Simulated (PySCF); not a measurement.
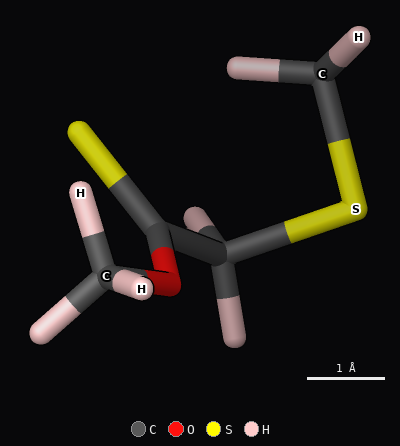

Figure 1. The structure as given in the input (stick view, seen at a tilt). Bond lengths as drawn: C–C 1.48 Å, C–H 0.99 to 1.14 Å, C–O 1.32 to 1.40 Å and C–S 1.64 to 1.88 Å.

## NMR shielding calculation of C4H8OS2

C4H8OS2, computed with GIAO PBE0/pcSseg-1 NMR shielding, non-relativistic, gas phase (PySCF 2.14.0).

The geometry comes from this level: GFN2-xTB, MD frame at 250 fs, 600 K. It belongs to a series of runs on one base structure; here: MD frame at 250 fs, 600 K. Figures and captions count atoms from 1; the log counts them from 0 in places.

The input
```
{"job": {"kind": "nmr", "xc": "PBE0", "basis": "pcSseg-1", "pop": false}, "charge": 0, "multiplicity": 1}
C     -3.025900    -0.330800    -0.009900
O     -1.736200    -0.620500    -0.485700
C     -0.795300     0.291500    -0.605400
S     -0.932900     1.793900     0.049300
C      0.466400    -0.096700    -1.267600
S      1.529100    -1.173700    -0.149500
C      1.887100     0.168600     1.040700
H     -3.440800    -1.087600     0.482100
H     -2.883000     0.511700     0.742300
H     -3.691400    -0.068400    -0.890500
H      1.041100     0.729600    -1.459800
H      0.353400    -0.756400    -2.126900
H      2.913900     0.438100     0.853900
H      1.343700     1.069300     0.720700
H      1.700500    -0.241700     2.025800
```

The first line tells a small driver script what to run in PySCF; the rest is the geometry in Å.

Machine: 1 CPU thread, shared host.

Run as:
```bash
OMP_NUM_THREADS=1 python <driver script> task.json out
```

Log
```
coarse grid: 13640 points
cycle   1  E = -1028.0653609187  dE =  9.132e-01  |g| = 5.301e-01  |ddm| = 3.536e+00
cycle   2  E = -1027.9862597347  dE =  7.910e-02  |g| = 8.171e-01  |ddm| = 1.087e+00
cycle   3  E = -1028.1256625376  dE = -1.394e-01  |g| = 1.158e-01  |ddm| = 7.142e-01
cycle   4  E = -1028.1280455612  dE = -2.383e-03  |g| = 6.798e-02  |ddm| = 1.784e-01
cycle   5  E = -1028.1291121739  dE = -1.067e-03  |g| = 1.853e-02  |ddm| = 7.751e-02
cycle   6  E = -1028.1291818942  dE = -6.972e-05  |g| = 4.263e-03  |ddm| = 1.991e-02
cycle   7  E = -1028.1291859912  dE = -4.097e-06  |g| = 1.473e-03  |ddm| = 5.711e-03
final grid: 122512 points
cycle   8  E = -1028.1865791980  dE = -2.257e-05  |g| = 1.327e-02  |ddm| = 2.877e-02
cycle   9  E = -1028.1865322574  dE =  4.694e-05  |g| = 1.981e-02  |ddm| = 2.380e-02
cycle  10  E = -1028.1866150887  dE = -8.283e-05  |g| = 2.004e-03  |ddm| = 1.578e-02
cycle  11  E = -1028.1866160406  dE = -9.519e-07  |g| = 3.380e-04  |ddm| = 1.966e-03
cycle  12  E = -1028.1866160598  dE = -1.922e-08  |g| = 1.882e-04  |ddm| = 4.970e-04
cycle  13  E = -1028.1866160685  dE = -8.627e-09  |g| = 6.018e-05  |ddm| = 2.547e-04
cycle  14  E = -1028.1866160693  dE = -8.774e-10  |g| = 1.188e-05  |ddm| = 6.760e-05
```

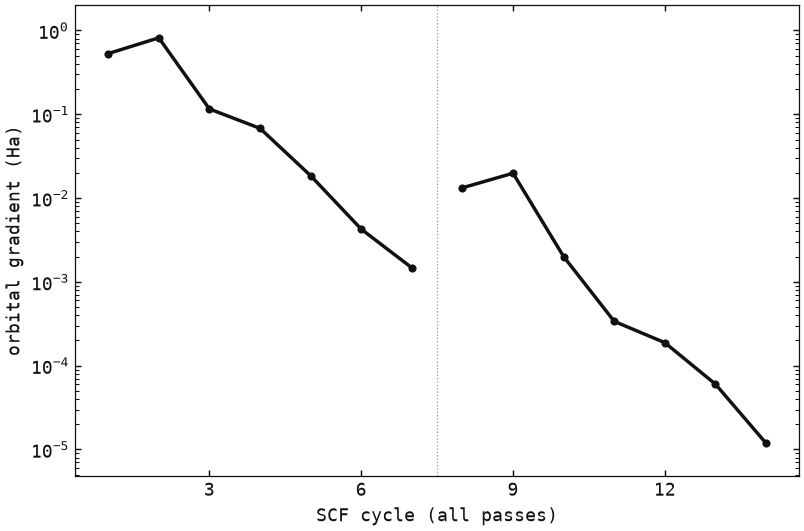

Figure 2. Convergence of the self-consistent field: orbital gradient against the SCF cycle. The dotted line marks the change from a coarse to the final integration grid. The first 7 cycles use a coarse grid, the final grid takes over at cycle 8, and the field converges after 14 cycles in all.

```
converged SCF energy = -1028.1866160693

GIAO shielding tensors (ppm)
atom      isotropic    diamagn.    paramagn.     s11        s22        s33       span
  0 C      128.608     244.732    -116.123     94.092    116.065    175.667     81.575
  1 O       82.431     399.500    -317.069   -188.740    130.885    305.149    493.889
  2 C      -43.881     256.993    -300.874   -212.629     -7.729     88.715    301.344
  3 S        3.179    1058.751   -1055.572   -692.089     36.751    664.875   1356.963
  4 C      140.295     249.538    -109.243    126.157    141.042    153.687     27.530
  5 S      489.965    1056.182    -566.217    258.892    475.616    735.386    476.494
  6 C      169.863     250.886     -81.023    148.598    170.962    190.030     41.432
  7 H       29.575      31.443      -1.868     26.333     28.049     34.344      8.011
  8 H       24.603      27.373      -2.770     19.639     25.849     28.320      8.681
  9 H       27.352      26.378       0.975     22.548     24.989     34.519     11.971
 10 H       29.666      32.749      -3.083     24.638     30.218     34.141      9.502
 11 H       28.297      29.807      -1.510     23.705     26.848     34.338     10.633
 12 H       29.216      29.107       0.109     23.246     27.286     37.117     13.871
 13 H       27.969      30.240      -2.271     20.417     27.992     35.499     15.082
 14 H       29.481      29.862      -0.381     23.952     26.983     37.508     13.556
```

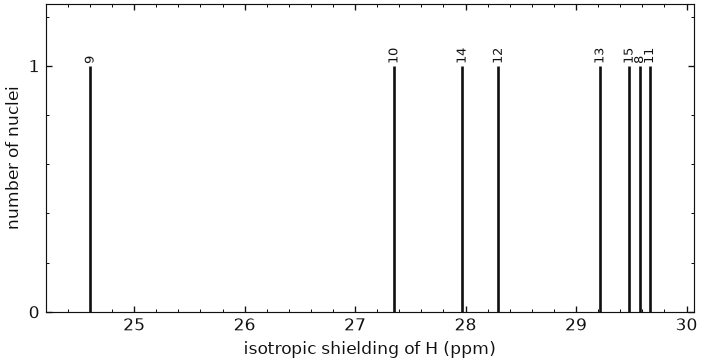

Figure 3. Isotropic shieldings of the hydrogen nuclei in this fixed geometry, labelled by atom number; shielding grows to the right, so chemical shift grows to the left. The least shielded is H9 (24.6 ppm), the most shielded H11 (29.7 ppm).

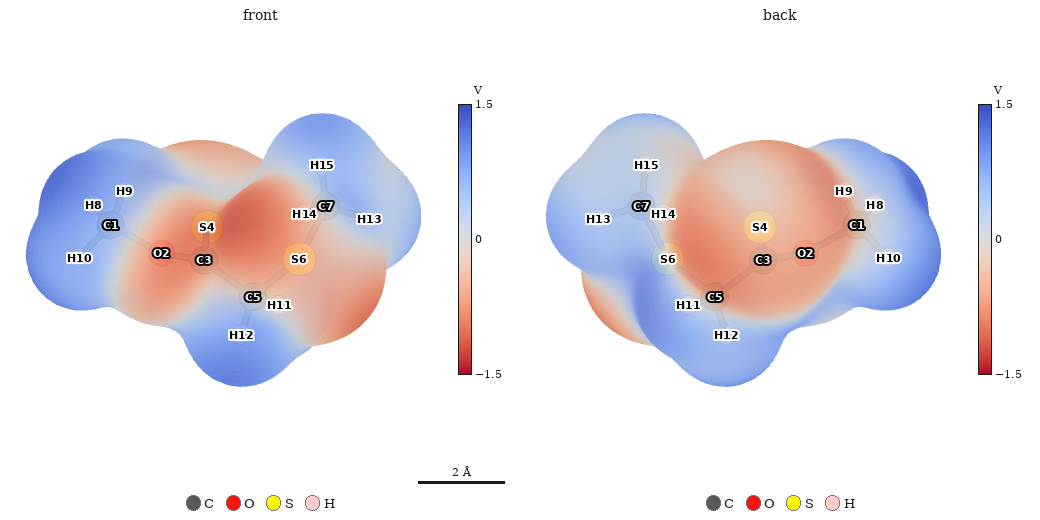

Figure 4. The electrostatic potential painted on the density surface at 0.002 e/bohr³, seen face on and from behind; the colour scale runs from red (negative) to blue (positive). Its dipole moment is 1.32 D.

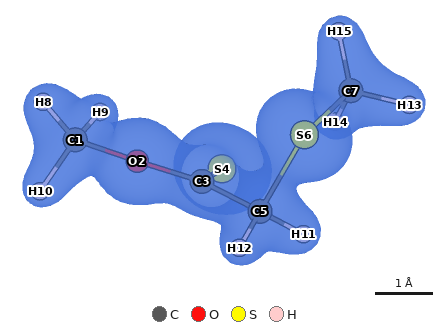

Figure 5. Isosurface of the total electron density at 0.8 e/Å³ (blue), seen at a tilt. At this value the surface is in one piece. On the grid the lowest density along these lines, outside the cores, is 2.2 e/Å³ (C–O, 1.32 Å), 1.8 e/Å³ (C–C, 1.48 Å), 1.5 e/Å³ (C–S, 1.64 Å) and 2.4 e/Å³ (C–H, 0.99 Å).

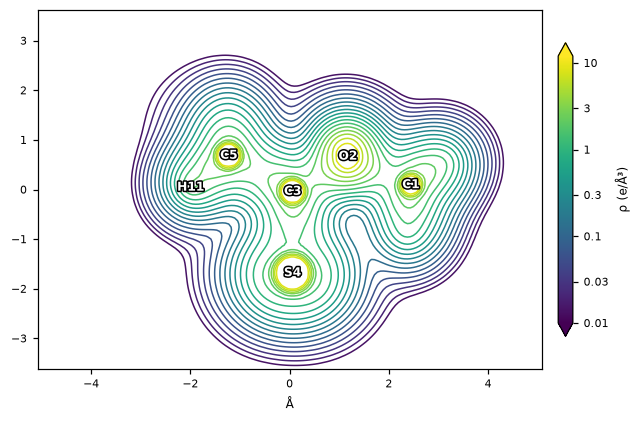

Figure 6. Total electron density on the plane of atoms O2, C3 and C5. Atoms in the plane: C, O, S and H. C–O (1.32 Å): ρ is about 2.5 e/Å³ halfway. C–S (1.64 Å): ρ at the midpoint is about 1.6 e/Å³.

Summary

| quantity | value |
| --- | --- |
| outcome | converged |
| total energy | −1028.186616 hartree |
| HOMO | −6.49 eV |
| LUMO | −1.76 eV |
| dipole moment | 1.32 D |
| isotropic shielding, C | −43.9 to 169.9 ppm |
| isotropic shielding, O | 82.4 ppm |
| isotropic shielding, S | 3.2 to 490.0 ppm |
| isotropic shielding, H | 24.6 to 29.7 ppm |
| wall time | 68 s |
| peak memory | 0.78 GiB |

Hardware: one thread of AMD EPYC. The machine was shared with other jobs.
